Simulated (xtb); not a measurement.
# GFN0-xTB run of NiP2H6 (Ni(PH3)2)

What is the energy change on altering one bond length of NiP2H6 (Ni(PH3)2) at GFN0-xTB? 

Program for the calculation: xtb 6.7.1.

1 further run of the same task is left out (set aside as unsound or not needed).

## Step 1: The structure to begin with

NiP2H6 has 9 atoms, charge 0, and is taken as a singlet. SMILES: `[PH3]->[Ni]<-[PH3]`. Geometry: a GFN2-xTB relaxation, a rough one for these elements and not checked as a minimum.

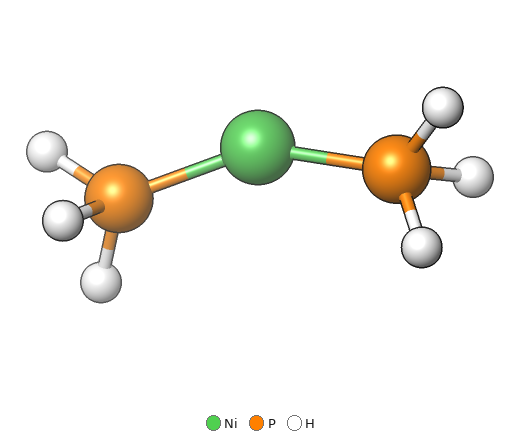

The structure, seen from a chosen angle (nickel green, phosphorus orange, hydrogen white).

## Step 2: Energy and gradient at GFN0-xTB

input.xyz reads:

```xyz
9
Ni(PH3)2
Ni     0.61961     0.19315     0.00153
P      0.07133     0.01266     2.05361
H      0.61562    -0.95641     2.89299
H     -1.23480    -0.25217     2.45388
H      0.23980     1.03096     2.98898
P      0.08543     0.03846    -2.05751
H      0.94674     0.24435    -3.13478
H     -0.91785     0.82976    -2.60843
H     -0.42587    -1.14075    -2.59028
```

The run is started by

```console
$ xtb input.xyz --chrg 0 --gfn 0 --grad --json > xtb.out 2> xtb.err
```

Log:

```text
* xtb version 6.7.1
[...]
          :  # basis functions                  42          :
[...]
          :  # electrons                        26          :
[...]
 Zeroth order Hamiltonian       ...        0 min,  0.000 sec ( 13.980%)
[...]
         ::                     SUMMARY                     ::
         :::::::::::::::::::::::::::::::::::::::::::::::::::::
         :: total energy             -12.206848239149 Eh    ::
         :: gradient norm              0.006237160235 Eh/a0 ::
         :: HOMO-LUMO gap              3.922057728108 eV    ::
         ::.................................................::
         :: H0 energy                -12.276695213467 Eh    ::
         :: repulsion energy           0.088283266736 Eh    ::
         :: electrostat energy        -0.016324777873 Eh    ::
         :: -> Gsolv                   0.000000000000 Eh    ::
         ::    -> Gsasa                0.000000000000 Eh    ::
         ::    -> Gshift               0.000000000000 Eh    ::
         :: dispersion energy         -0.002111514546 Eh    ::
         :: short-range corr.          0.000000000000 Eh    ::
         :: add. restraining           0.000000000000 Eh    ::
         :: total charge               0.000000000000 e     ::
         :::::::::::::::::::::::::::::::::::::::::::::::::::::
[...]
        13        2.0000           -0.3737769             -10.1710 (HOMO)
        14                         -0.2296439              -6.2489 (LUMO)
[...]
     #   Z          covCN         q      C6AA      α(0)
     1  28 Ni       1.868     0.124   165.914    26.882
     2  15 P        3.865     0.131   158.090    22.530
     3   1 H        0.977    -0.065     4.452     3.297
     4   1 H        0.977    -0.064     4.435     3.291
     5   1 H        0.977    -0.064     4.449     3.296
     6  15 P        3.865     0.131   158.091    22.530
     7   1 H        0.977    -0.064     4.440     3.293
     8   1 H        0.977    -0.064     4.450     3.296
     9   1 H        0.977    -0.064     4.448     3.296
[...]
     #   Z sym  total        # sym  WBO       # sym  WBO       # sym  WBO
 ---------------------------------------------------------------------------
     1  28 Ni   1.917 --     2 P    0.884     6 P    0.883
     2  15 P    3.758 --     3 H    0.955     5 H    0.955     4 H    0.952
                             1 Ni   0.884
     3   1 H    0.967 --     2 P    0.955
     4   1 H    0.968 --     2 P    0.952
     5   1 H    0.967 --     2 P    0.955
     6  15 P    3.757 --     7 H    0.955     8 H    0.954     9 H    0.954
                             1 Ni   0.883
     7   1 H    0.966 --     6 P    0.955
     8   1 H    0.968 --     6 P    0.954
     9   1 H    0.968 --     6 P    0.954
 ---------------------------------------------------------------------------
[...]
          | TOTAL ENERGY              -12.206848239149 Eh   |
          | GRADIENT NORM               0.006237160235 Eh/α |
          | HOMO-LUMO GAP               3.922057728108 eV   |
           -------------------------------------------------
[...]
```

Standard error:

```text
normal termination of xtb
```

It took 0.03 s on 1 thread of AMD EPYC 9R45 (Zen 5), shared host.

## Step 3: The distorted shape at the same level

struc.tmol reads:

```
$coord
      1.654001687840      1.479192572681      0.506285974679  ni
      0.617902648230      1.138115904448      4.384155160501  p
      1.646461680603     -0.693160991143      5.970353474990  h
     -1.850325334927      0.637659734863      5.140555836405  h
      0.936264808446      3.062424017154      6.151748285692  h
      0.644547786587      1.186870838463     -3.384735704970  p
      2.272187794989      1.575946550262     -5.420480967246  h
     -1.251376639727      2.682211120879     -4.425823621549  h
     -0.804777664694     -2.155705076667     -4.894919786096  h
$end
```

The run is started by

```console
$ xtb --grad --gfn 0 --json -- struc.tmol | tee out.txt
```

Log, shortened:

```text
* xtb version 6.7.1
[...]
          :  # basis functions                  42          :
[...]
          :  # electrons                        26          :
[...]
 Zeroth order Hamiltonian       ...        0 min,  0.000 sec ( 12.857%)
[...]
         ::                     SUMMARY                     ::
         :::::::::::::::::::::::::::::::::::::::::::::::::::::
         :: total energy             -12.147784891053 Eh    ::
         :: gradient norm              0.055699805231 Eh/a0 ::
         :: HOMO-LUMO gap              1.768694949070 eV    ::
         ::.................................................::
         :: H0 energy                -12.208633549300 Eh    ::
         :: repulsion energy           0.076579355195 Eh    ::
         :: electrostat energy        -0.013500618417 Eh    ::
         :: -> Gsolv                   0.000000000000 Eh    ::
         ::    -> Gsasa                0.000000000000 Eh    ::
         ::    -> Gshift               0.000000000000 Eh    ::
         :: dispersion energy         -0.002230078531 Eh    ::
         :: short-range corr.          0.000000000000 Eh    ::
         :: add. restraining           0.000000000000 Eh    ::
         :: total charge              -0.000000000000 e     ::
         :::::::::::::::::::::::::::::::::::::::::::::::::::::
[...]
        13        2.0000           -0.3759022             -10.2288 (HOMO)
        14                         -0.3109038              -8.4601 (LUMO)
[...]
          | TOTAL ENERGY              -12.147784891053 Eh   |
          | GRADIENT NORM               0.055699805231 Eh/α |
          | HOMO-LUMO GAP               1.768694949070 eV   |
           -------------------------------------------------
[...]
```

Standard error:

```text
normal termination of xtb
```

It took 0.034 s on 1 thread of AMD EPYC 9R45 (Zen 5), shared host.

## Step 4: Results

Level: GFN0-xTB.

```
                                                         quantity         value
                                        first shape: total energy  -12.20685 Eh
                                       first shape: dipole moment        0.31 D
                                         first shape: HOMO energy     -10.17 eV
                                         first shape: LUMO energy      -6.25 eV
                                       first shape: HOMO–LUMO gap       3.92 eV
                                   first shape: dispersion energy  -5.54 kJ/mol
                            first shape: largest force on an atom    0.154 eV/Å
                      first shape: mean polarisability (D4 model)    91.7 bohr³
                                    distorted shape: total energy  -12.14778 Eh
                                   distorted shape: dipole moment        5.07 D
                                     distorted shape: HOMO energy     -10.23 eV
                                     distorted shape: LUMO energy      -8.46 eV
                                   distorted shape: HOMO–LUMO gap       1.77 eV
                               distorted shape: dispersion energy  -5.86 kJ/mol
                        distorted shape: largest force on an atom    2.325 eV/Å
                  distorted shape: mean polarisability (D4 model)    94.0 bohr³
energy change with the P6–H9 bond stretched from 1.391 to 2.087 Å      1.607 eV
```

In words: With the P6–H9 bond stretched from 1.391 to 2.087 Å the energy rises by 1.61 eV (37 kcal/mol). The first shape isn't relaxed at this level, so the change isn't measured from a minimum.
